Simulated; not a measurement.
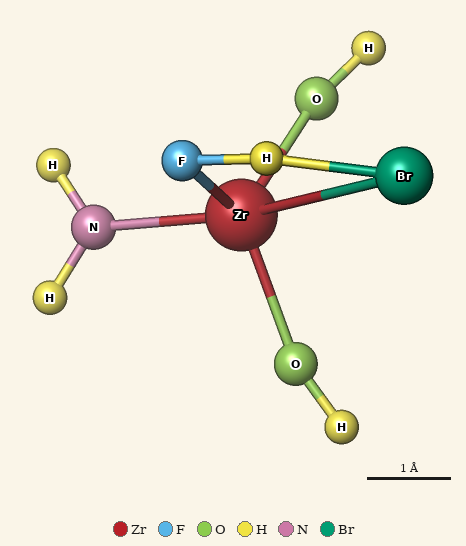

**Figure 1.** The structure as given in the input (ball-and-stick view, seen at a tilt). Sticks mark near contacts.

## Run report: ZrNH5BrO2F, molecular dynamics (part 1 of 4)

The run: molecular dynamics of ZrNH5BrO2F. Method and program: RHF/def2-SVP.

It belongs to a series of runs on one base structure; here: dynamics from the highest image of the converged band.

Log:
```
Engine: dft, aarch64-unknown-linux-gnu
Functional definition: HF
  exchange = exact_x
  correlation = 0
1531 factors; integrals over basis functions are off by at most 5.0e-4 eV
mean field evaluation 1: about -79589.5394 eV, gradient 6.5e1 eV
mean field evaluation 2: about -79589.6477 eV, gradient 6.5e1 eV
mean field evaluation 4: about -79597.4629 eV, gradient 3.5e0 eV
mean field evaluation 8: about -79597.5302 eV, gradient 3.4e-1 eV
mean field -79597.53061640 eV, -2925.1552970087 hartree, gradient 7.3e-5 eV, S^2 0.000000; 0 other end points of the search recorded, 0 dependent functions left out
the calculation of the forces begins
reference -79597.53061640 eV, -2925.1552970087 hartree; 42, 42 occupied and 102, 102 virtual orbitals, 1531 factors
md step     0: t =     0.00 fs  T =   100.0 K  F+E_penalty+E_count = -79597.53061640 eV  E_kin = 0.116334 eV  conserved = -79597.41428240 eV  (40 SCF iters)
these checks for a lower state are left out or cut short: starts, cluster_reference, orbital_swaps, neighbouring_geometries, increment
1531 factors; integrals over basis functions are off by at most 5.1e-4 eV
mean field evaluation 16: about -79597.5246 eV, gradient 1.0e0 eV
mean field -79597.52677032 eV, -2925.1551556679 hartree, gradient 9.3e-6 eV, S^2 0.000000; 0 other end points of the search recorded, 0 dependent functions left out
the calculation of the forces begins
reference -79597.52677032 eV, -2925.1551556679 hartree; 42, 42 occupied and 102, 102 virtual orbitals, 1531 factors
md step     1: t =     0.50 fs  T =    96.8 K  F+E_penalty+E_count = -79597.52677032 eV  E_kin = 0.112645 eV  conserved = -79597.41412539 eV  (40 SCF iters)
[... from here on the SCF iterations and repeated set-up lines of each step are left out, up to the last step ...]
md step     2: t =     1.00 fs  T =    88.7 K  F+E_penalty+E_count = -79597.51700649 eV  E_kin = 0.103219 eV  conserved = -79597.41378747 eV  (41 SCF iters)
md step     3: t =     1.50 fs  T =    80.0 K  F+E_penalty+E_count = -79597.50649792 eV  E_kin = 0.093033 eV  conserved = -79597.41346479 eV  (42 SCF iters)
md step     4: t =     2.00 fs  T =    74.7 K  F+E_penalty+E_count = -79597.50023027 eV  E_kin = 0.086903 eV  conserved = -79597.41332733 eV  (42 SCF iters)
md step     5: t =     2.50 fs  T =    74.7 K  F+E_penalty+E_count = -79597.50034593 eV  E_kin = 0.086908 eV  conserved = -79597.41343804 eV  (42 SCF iters)
md step     6: t =     3.00 fs  T =    78.6 K  F+E_penalty+E_count = -79597.50514339 eV  E_kin = 0.091413 eV  conserved = -79597.41372994 eV  (41 SCF iters)
md step     7: t =     3.50 fs  T =    82.6 K  F+E_penalty+E_count = -79597.51011974 eV  E_kin = 0.096078 eV  conserved = -79597.41404139 eV  (40 SCF iters)
md step     8: t =     4.00 fs  T =    82.8 K  F+E_penalty+E_count = -79597.51050585 eV  E_kin = 0.096315 eV  conserved = -79597.41419080 eV  (41 SCF iters)
md step     9: t =     4.50 fs  T =    77.4 K  F+E_penalty+E_count = -79597.50408622 eV  E_kin = 0.090017 eV  conserved = -79597.41406970 eV  (41 SCF iters)
md step    10: t =     5.00 fs  T =    68.0 K  F+E_penalty+E_count = -79597.49281958 eV  E_kin = 0.079094 eV  conserved = -79597.41372532 eV  (41 SCF iters)
md step    11: t =     5.50 fs  T =    59.0 K  F+E_penalty+E_count = -79597.48203420 eV  E_kin = 0.068668 eV  conserved = -79597.41336638 eV  (40 SCF iters)
md step    12: t =     6.00 fs  T =    55.0 K  F+E_penalty+E_count = -79597.47721282 eV  E_kin = 0.063976 eV  conserved = -79597.41323653 eV  (40 SCF iters)
md step    13: t =     6.50 fs  T =    57.5 K  F+E_penalty+E_count = -79597.48033325 eV  E_kin = 0.066911 eV  conserved = -79597.41342258 eV  (40 SCF iters)
md step    14: t =     7.00 fs  T =    64.3 K  F+E_penalty+E_count = -79597.48857676 eV  E_kin = 0.074794 eV  conserved = -79597.41378242 eV  (40 SCF iters)
md step    15: t =     7.50 fs  T =    70.8 K  F+E_penalty+E_count = -79597.49644230 eV  E_kin = 0.082372 eV  conserved = -79597.41407007 eV  (40 SCF iters)
md step    16: t =     8.00 fs  T =    73.4 K  F+E_penalty+E_count = -79597.49946473 eV  E_kin = 0.085344 eV  conserved = -79597.41412108 eV  (40 SCF iters)
md step    17: t =     8.50 fs  T =    71.2 K  F+E_penalty+E_count = -79597.49677997 eV  E_kin = 0.082841 eV  conserved = -79597.41393893 eV  (40 SCF iters)
md step    18: t =     9.00 fs  T =    66.6 K  F+E_penalty+E_count = -79597.49114828 eV  E_kin = 0.077488 eV  conserved = -79597.41365999 eV  (41 SCF iters)
md step    19: t =     9.50 fs  T =    63.1 K  F+E_penalty+E_count = -79597.48688403 eV  E_kin = 0.073422 eV  conserved = -79597.41346195 eV  (39 SCF iters)
md step    20: t =    10.00 fs  T =    63.3 K  F+E_penalty+E_count = -79597.48711579 eV  E_kin = 0.073650 eV  conserved = -79597.41346605 eV  (40 SCF iters)
md step    21: t =    10.50 fs  T =    67.2 K  F+E_penalty+E_count = -79597.49188649 eV  E_kin = 0.078206 eV  conserved = -79597.41368018 eV  (40 SCF iters)
md step    22: t =    11.00 fs  T =    72.2 K  F+E_penalty+E_count = -79597.49802095 eV  E_kin = 0.084024 eV  conserved = -79597.41399688 eV  (41 SCF iters)
md step    23: t =    11.50 fs  T =    74.4 K  F+E_penalty+E_count = -79597.50080075 eV  E_kin = 0.086558 eV  conserved = -79597.41424291 eV  (41 SCF iters)
md step    24: t =    12.00 fs  T =    70.8 K  F+E_penalty+E_count = -79597.49665519 eV  E_kin = 0.082394 eV  conserved = -79597.41426127 eV  (41 SCF iters)
md step    25: t =    12.50 fs  T =    61.5 K  F+E_penalty+E_count = -79597.48555703 eV  E_kin = 0.071554 eV  conserved = -79597.41400296 eV  (41 SCF iters)
md step    26: t =    13.00 fs  T =    49.9 K  F+E_penalty+E_count = -79597.47168424 eV  E_kin = 0.058095 eV  conserved = -79597.41358897 eV  (41 SCF iters)
md step    27: t =    13.50 fs  T =    41.5 K  F+E_penalty+E_count = -79597.46148847 eV  E_kin = 0.048223 eV  conserved = -79597.41326563 eV  (41 SCF iters)
md step    28: t =    14.00 fs  T =    40.2 K  F+E_penalty+E_count = -79597.45995150 eV  E_kin = 0.046716 eV  conserved = -79597.41323586 eV  (29 SCF iters)
md step    29: t =    14.50 fs  T =    46.5 K  F+E_penalty+E_count = -79597.46755847 eV  E_kin = 0.054060 eV  conserved = -79597.41349857 eV  (29 SCF iters)
md step    30: t =    15.00 fs  T =    57.1 K  F+E_penalty+E_count = -79597.48031052 eV  E_kin = 0.066450 eV  conserved = -79597.41386096 eV  (42 SCF iters)
md step    31: t =    15.50 fs  T =    67.5 K  F+E_penalty+E_count = -79597.49260407 eV  E_kin = 0.078502 eV  conserved = -79597.41410234 eV  (42 SCF iters)
md step    32: t =    16.00 fs  T =    74.3 K  F+E_penalty+E_count = -79597.50059587 eV  E_kin = 0.086476 eV  conserved = -79597.41412007 eV  (41 SCF iters)
md step    33: t =    16.50 fs  T =    77.3 K  F+E_penalty+E_count = -79597.50383802 eV  E_kin = 0.089879 eV  conserved = -79597.41395898 eV  (41 SCF iters)
md step    34: t =    17.00 fs  T =    78.1 K  F+E_penalty+E_count = -79597.50464717 eV  E_kin = 0.090894 eV  conserved = -79597.41375280 eV  (41 SCF iters)
md step    35: t =    17.50 fs  T =    79.4 K  F+E_penalty+E_count = -79597.50605884 eV  E_kin = 0.092420 eV  conserved = -79597.41363902 eV  (41 SCF iters)
md step    36: t =    18.00 fs  T =    82.5 K  F+E_penalty+E_count = -79597.50970241 eV  E_kin = 0.096016 eV  conserved = -79597.41368661 eV  (41 SCF iters)
md step    37: t =    18.50 fs  T =    86.7 K  F+E_penalty+E_count = -79597.51473537 eV  E_kin = 0.100871 eV  conserved = -79597.41386484 eV  (41 SCF iters)
md step    38: t =    19.00 fs  T =    89.6 K  F+E_penalty+E_count = -79597.51833575 eV  E_kin = 0.104274 eV  conserved = -79597.41406143 eV  (41 SCF iters)
md step    39: t =    19.50 fs  T =    88.8 K  F+E_penalty+E_count = -79597.51746770 eV  E_kin = 0.103329 eV  conserved = -79597.41413849 eV  (39 SCF iters)
md step    40: t =    20.00 fs  T =    83.4 K  F+E_penalty+E_count = -79597.51102211 eV  E_kin = 0.097015 eV  conserved = -79597.41400740 eV  (42 SCF iters)
md step    41: t =    20.50 fs  T =    75.1 K  F+E_penalty+E_count = -79597.50112486 eV  E_kin = 0.087422 eV  conserved = -79597.41370289 eV  (42 SCF iters)
md step    42: t =    21.00 fs  T =    68.0 K  F+E_penalty+E_count = -79597.49251490 eV  E_kin = 0.079117 eV  conserved = -79597.41339773 eV  (42 SCF iters)
md step    43: t =    21.50 fs  T =    65.8 K  F+E_penalty+E_count = -79597.48986871 eV  E_kin = 0.076569 eV  conserved = -79597.41329945 eV  (29 SCF iters)
md step    44: t =    22.00 fs  T =    69.8 K  F+E_penalty+E_count = -79597.49468600 eV  E_kin = 0.081207 eV  conserved = -79597.41347851 eV  (42 SCF iters)
md step    45: t =    22.50 fs  T =    77.8 K  F+E_penalty+E_count = -79597.50425899 eV  E_kin = 0.090463 eV  conserved = -79597.41379629 eV  (42 SCF iters)
md step    46: t =    23.00 fs  T =    85.7 K  F+E_penalty+E_count = -79597.51373544 eV  E_kin = 0.099711 eV  conserved = -79597.41402457 eV  (41 SCF iters)
md step    47: t =    23.50 fs  T =    90.7 K  F+E_penalty+E_count = -79597.51955684 eV  E_kin = 0.105530 eV  conserved = -79597.41402715 eV  (41 SCF iters)
md step    48: t =    24.00 fs  T =    92.6 K  F+E_penalty+E_count = -79597.52158156 eV  E_kin = 0.107743 eV  conserved = -79597.41383906 eV  (40 SCF iters)
md step    49: t =    24.50 fs  T =    93.7 K  F+E_penalty+E_count = -79597.52263652 eV  E_kin = 0.109021 eV  conserved = -79597.41361505 eV  (41 SCF iters)
md step    50: t =    25.00 fs  T =    96.8 K  F+E_penalty+E_count = -79597.52619126 eV  E_kin = 0.112668 eV  conserved = -79597.41352344 eV  (40 SCF iters)
md step    51: t =    25.50 fs  T =   103.2 K  F+E_penalty+E_count = -79597.53376625 eV  E_kin = 0.120112 eV  conserved = -79597.41365389 eV  (41 SCF iters)
md step    52: t =    26.00 fs  T =   111.4 K  F+E_penalty+E_count = -79597.54353956 eV  E_kin = 0.129569 eV  conserved = -79597.41397053 eV  (41 SCF iters)
md step    53: t =    26.50 fs  T =   117.4 K  F+E_penalty+E_count = -79597.55090117 eV  E_kin = 0.136578 eV  conserved = -79597.41432285 eV  (41 SCF iters)
md step    54: t =    27.00 fs  T =   117.1 K  F+E_penalty+E_count = -79597.55078932 eV  E_kin = 0.136283 eV  conserved = -79597.41450650 eV  (41 SCF iters)
md step    55: t =    27.50 fs  T =   108.7 K  F+E_penalty+E_count = -79597.54082565 eV  E_kin = 0.126464 eV  conserved = -79597.41436161 eV  (41 SCF iters)
md step    56: t =    28.00 fs  T =    94.4 K  F+E_penalty+E_count = -79597.52368356 eV  E_kin = 0.109798 eV  conserved = -79597.41388602 eV  (41 SCF iters)
md step    57: t =    28.50 fs  T =    80.5 K  F+E_penalty+E_count = -79597.50696790 eV  E_kin = 0.093667 eV  conserved = -79597.41330067 eV  (41 SCF iters)
md step    58: t =    29.00 fs  T =    74.6 K  F+E_penalty+E_count = -79597.49974627 eV  E_kin = 0.086784 eV  conserved = -79597.41296252 eV  (29 SCF iters)
md step    59: t =    29.50 fs  T =    80.8 K  F+E_penalty+E_count = -79597.50716460 eV  E_kin = 0.094047 eV  conserved = -79597.41311783 eV  (39 SCF iters)
md step    60: t =    30.00 fs  T =    97.2 K  F+E_penalty+E_count = -79597.52681944 eV  E_kin = 0.113131 eV  conserved = -79597.41368875 eV  (42 SCF iters)
md step    61: t =    30.50 fs  T =   116.6 K  F+E_penalty+E_count = -79597.54993035 eV  E_kin = 0.135605 eV  conserved = -79597.41432550 eV  (41 SCF iters)
md step    62: t =    31.00 fs  T =   130.6 K  F+E_penalty+E_count = -79597.56656298 eV  E_kin = 0.151888 eV  conserved = -79597.41467490 eV  (41 SCF iters)
md step    63: t =    31.50 fs  T =   134.5 K  F+E_penalty+E_count = -79597.57101595 eV  E_kin = 0.156413 eV  conserved = -79597.41460265 eV  (41 SCF iters)
md step    64: t =    32.00 fs  T =   128.8 K  F+E_penalty+E_count = -79597.56401429 eV  E_kin = 0.149796 eV  conserved = -79597.41421869 eV  (41 SCF iters)
md step    65: t =    32.50 fs  T =   118.1 K  F+E_penalty+E_count = -79597.55117098 eV  E_kin = 0.137410 eV  conserved = -79597.41376134 eV  (41 SCF iters)
md step    66: t =    33.00 fs  T =   108.2 K  F+E_penalty+E_count = -79597.53937600 eV  E_kin = 0.125921 eV  conserved = -79597.41345457 eV  (41 SCF iters)
md step    67: t =    33.50 fs  T =   103.1 K  F+E_penalty+E_count = -79597.53331688 eV  E_kin = 0.119910 eV  conserved = -79597.41340679 eV  (42 SCF iters)
md step    68: t =    34.00 fs  T =   103.3 K  F+E_penalty+E_count = -79597.53374850 eV  E_kin = 0.120169 eV  conserved = -79597.41357976 eV  (42 SCF iters)
md step    69: t =    34.50 fs  T =   106.8 K  F+E_penalty+E_count = -79597.53804128 eV  E_kin = 0.124214 eV  conserved = -79597.41382679 eV  (42 SCF iters)
md step    70: t =    35.00 fs  T =   110.4 K  F+E_penalty+E_count = -79597.54243930 eV  E_kin = 0.128466 eV  conserved = -79597.41397326 eV  (42 SCF iters)
md step    71: t =    35.50 fs  T =   112.5 K  F+E_penalty+E_count = -79597.54476259 eV  E_kin = 0.130855 eV  conserved = -79597.41390802 eV  (41 SCF iters)
md step    72: t =    36.00 fs  T =   113.8 K  F+E_penalty+E_count = -79597.54609271 eV  E_kin = 0.132432 eV  conserved = -79597.41366102 eV  (41 SCF iters)
md step    73: t =    36.50 fs  T =   117.6 K  F+E_penalty+E_count = -79597.55024993 eV  E_kin = 0.136828 eV  conserved = -79597.41342203 eV  (41 SCF iters)
md step    74: t =    37.00 fs  T =   126.7 K  F+E_penalty+E_count = -79597.56087455 eV  E_kin = 0.147435 eV  conserved = -79597.41343972 eV  (41 SCF iters)
md step    75: t =    37.50 fs  T =   140.9 K  F+E_penalty+E_count = -79597.57773457 eV  E_kin = 0.163912 eV  conserved = -79597.41382291 eV  (41 SCF iters)
md step    76: t =    38.00 fs  T =   155.4 K  F+E_penalty+E_count = -79597.59519478 eV  E_kin = 0.180784 eV  conserved = -79597.41441065 eV  (41 SCF iters)
md step    77: t =    38.50 fs  T =   163.2 K  F+E_penalty+E_count = -79597.60470578 eV  E_kin = 0.189857 eV  conserved = -79597.41484843 eV  (41 SCF iters)
md step    78: t =    39.00 fs  T =   159.3 K  F+E_penalty+E_count = -79597.60014424 eV  E_kin = 0.185328 eV  conserved = -79597.41481667 eV  (39 SCF iters)
md step    79: t =    39.50 fs  T =   144.7 K  F+E_penalty+E_count = -79597.58255882 eV  E_kin = 0.168305 eV  conserved = -79597.41425401 eV  (41 SCF iters)
md step    80: t =    40.00 fs  T =   126.8 K  F+E_penalty+E_count = -79597.56094728 eV  E_kin = 0.147501 eV  conserved = -79597.41344586 eV  (41 SCF iters)
md step    81: t =    40.50 fs  T =   116.0 K  F+E_penalty+E_count = -79597.54780875 eV  E_kin = 0.134921 eV  conserved = -79597.41288776 eV  (42 SCF iters)
md step    82: t =    41.00 fs  T =   119.3 K  F+E_penalty+E_count = -79597.55169095 eV  E_kin = 0.138752 eV  conserved = -79597.41293885 eV  (42 SCF iters)
md step    83: t =    41.50 fs  T =   136.1 K  F+E_penalty+E_count = -79597.57183923 eV  E_kin = 0.158291 eV  conserved = -79597.41354809 eV  (42 SCF iters)
md step    84: t =    42.00 fs  T =   158.6 K  F+E_penalty+E_count = -79597.59887602 eV  E_kin = 0.184544 eV  conserved = -79597.41433179 eV  (41 SCF iters)
md step    85: t =    42.50 fs  T =   176.7 K  F+E_penalty+E_count = -79597.62049434 eV  E_kin = 0.205614 eV  conserved = -79597.41488064 eV  (40 SCF iters)
md step    86: t =    43.00 fs  T =   182.9 K  F+E_penalty+E_count = -79597.62778801 eV  E_kin = 0.212814 eV  conserved = -79597.41497429 eV  (41 SCF iters)
md step    87: t =    43.50 fs  T =   175.6 K  F+E_penalty+E_count = -79597.61887135 eV  E_kin = 0.204256 eV  conserved = -79597.41461532 eV  (41 SCF iters)
md step    88: t =    44.00 fs  T =   159.0 K  F+E_penalty+E_count = -79597.59898411 eV  E_kin = 0.184993 eV  conserved = -79597.41399151 eV  (41 SCF iters)
md step    89: t =    44.50 fs  T =   141.1 K  F+E_penalty+E_count = -79597.57758937 eV  E_kin = 0.164185 eV  conserved = -79597.41340413 eV  (41 SCF iters)
md step    90: t =    45.00 fs  T =   129.4 K  F+E_penalty+E_count = -79597.56369051 eV  E_kin = 0.150566 eV  conserved = -79597.41312476 eV  (42 SCF iters)
md step    91: t =    45.50 fs  T =   127.6 K  F+E_penalty+E_count = -79597.56164926 eV  E_kin = 0.148420 eV  conserved = -79597.41322911 eV  (42 SCF iters)
md step    92: t =    46.00 fs  T =   134.4 K  F+E_penalty+E_count = -79597.56996893 eV  E_kin = 0.156403 eV  conserved = -79597.41356570 eV  (42 SCF iters)
md step    93: t =    46.50 fs  T =   145.8 K  F+E_penalty+E_count = -79597.58349888 eV  E_kin = 0.169595 eV  conserved = -79597.41390387 eV  (41 SCF iters)
md step    94: t =    47.00 fs  T =   157.1 K  F+E_penalty+E_count = -79597.59692284 eV  E_kin = 0.182813 eV  conserved = -79597.41410991 eV  (41 SCF iters)
md step    95: t =    47.50 fs  T =   165.7 K  F+E_penalty+E_count = -79597.60691842 eV  E_kin = 0.192720 eV  conserved = -79597.41419846 eV  (41 SCF iters)
md step    96: t =    48.00 fs  T =   170.1 K  F+E_penalty+E_count = -79597.61211669 eV  E_kin = 0.197860 eV  conserved = -79597.41425637 eV  (41 SCF iters)
md step    97: t =    48.50 fs  T =   169.8 K  F+E_penalty+E_count = -79597.61191568 eV  E_kin = 0.197592 eV  conserved = -79597.41432369 eV  (40 SCF iters)
md step    98: t =    49.00 fs  T =   164.7 K  F+E_penalty+E_count = -79597.60590056 eV  E_kin = 0.191575 eV  conserved = -79597.41432563 eV  (41 SCF iters)
md step    99: t =    49.50 fs  T =   155.3 K  F+E_penalty+E_count = -79597.59483381 eV  E_kin = 0.180695 eV  conserved = -79597.41413855 eV  (41 SCF iters)
md step   100: t =    50.00 fs  T =   144.8 K  F+E_penalty+E_count = -79597.58221694 eV  E_kin = 0.168443 eV  conserved = -79597.41377425 eV  (41 SCF iters)
md step   101: t =    50.50 fs  T =   137.9 K  F+E_penalty+E_count = -79597.57385829 eV  E_kin = 0.160382 eV  conserved = -79597.41347585 eV  (41 SCF iters)
md step   102: t =    51.00 fs  T =   138.2 K  F+E_penalty+E_count = -79597.57430969 eV  E_kin = 0.160804 eV  conserved = -79597.41350542 eV  (41 SCF iters)
md step   103: t =    51.50 fs  T =   145.6 K  F+E_penalty+E_count = -79597.58320418 eV  E_kin = 0.169375 eV  conserved = -79597.41382959 eV  (41 SCF iters)
md step   104: t =    52.00 fs  T =   156.1 K  F+E_penalty+E_count = -79597.59571111 eV  E_kin = 0.181545 eV  conserved = -79597.41416565 eV  (41 SCF iters)
md step   105: t =    52.50 fs  T =   165.2 K  F+E_penalty+E_count = -79597.60646829 eV  E_kin = 0.192140 eV  conserved = -79597.41432817 eV  (41 SCF iters)
md step   106: t =    53.00 fs  T =   170.2 K  F+E_penalty+E_count = -79597.61234922 eV  E_kin = 0.197988 eV  conserved = -79597.41436086 eV  (41 SCF iters)
md step   107: t =    53.50 fs  T =   170.0 K  F+E_penalty+E_count = -79597.61215140 eV  E_kin = 0.197801 eV  conserved = -79597.41435045 eV  (41 SCF iters)
md step   108: t =    54.00 fs  T =   164.4 K  F+E_penalty+E_count = -79597.60556837 eV  E_kin = 0.191292 eV  conserved = -79597.41427647 eV  (40 SCF iters)
md step   109: t =    54.50 fs  T =   154.3 K  F+E_penalty+E_count = -79597.59352373 eV  E_kin = 0.179455 eV  conserved = -79597.41406832 eV  (41 SCF iters)
md step   110: t =    55.00 fs  T =   142.2 K  F+E_penalty+E_count = -79597.57915222 eV  E_kin = 0.165426 eV  conserved = -79597.41372625 eV  (40 SCF iters)
md step   111: t =    55.50 fs  T =   132.7 K  F+E_penalty+E_count = -79597.56771770 eV  E_kin = 0.154359 eV  conserved = -79597.41335915 eV  (41 SCF iters)
md step   112: t =    56.00 fs  T =   130.4 K  F+E_penalty+E_count = -79597.56488208 eV  E_kin = 0.151747 eV  conserved = -79597.41313516 eV  (42 SCF iters)
md step   113: t =    56.50 fs  T =   138.3 K  F+E_penalty+E_count = -79597.57406993 eV  E_kin = 0.160871 eV  conserved = -79597.41319851 eV  (42 SCF iters)
md step   114: t =    57.00 fs  T =   155.3 K  F+E_penalty+E_count = -79597.59423927 eV  E_kin = 0.180644 eV  conserved = -79597.41359519 eV  (41 SCF iters)
md step   115: t =    57.50 fs  T =   176.2 K  F+E_penalty+E_count = -79597.61924242 eV  E_kin = 0.205012 eV  conserved = -79597.41423092 eV  (41 SCF iters)
```

Run time: the run behind this (11 atoms in its input) took 7.6 min on 4 threads of Arm Neoverse V1, with a peak memory of 0.44 GiB. The command was `dft run input.yaml --threads 4 --pin off --max-ram 5120MiB --backend cpu --events-out ev --progress --plain --runs-dir out`. The host was shared, so the time is rough. The program was a development build.
